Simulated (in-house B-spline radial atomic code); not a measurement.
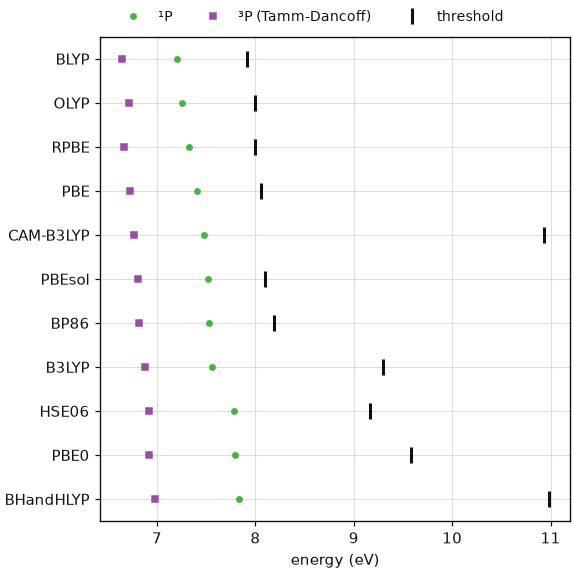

System: Cn in [Rn] 5f14 6d10 7s2. All runs are linear response, scalar-relativistic (spin-free X2C), without spin-orbit coupling, computed with an in-house B-spline radial code. The plot shows the lowest ¹P (full response) and ³P (Tamm-Dancoff) excitations, 6d→7p, by B3LYP, BHandHLYP, BLYP, BP86, CAM-B3LYP, HSE06, OLYP, PBE, PBE0, PBEsol and RPBE, with each method's ionisation threshold.

Question: How do the methods compare?

Answer: The ¹P energy runs from 7.20 eV (BLYP) to 7.84 eV (BHandHLYP), the ³P energy from 6.64 eV (BLYP) to 6.98 eV (BHandHLYP). The gap between the two (full singlet less Tamm-Dancoff triplet) is smallest for OLYP (0.538 eV) and largest for PBE0 (0.873 eV). The thresholds spread from 7.91 eV to 11.0 eV. Spin-orbit splitting, absent here, is large and would split and mix these terms.

Run times: 7 timed runs behind this took 7.1 to 13 s of wall time each (median 9.3 s), on one thread of Arm Neoverse N1. The hosts were shared with other jobs, which can slow a run.
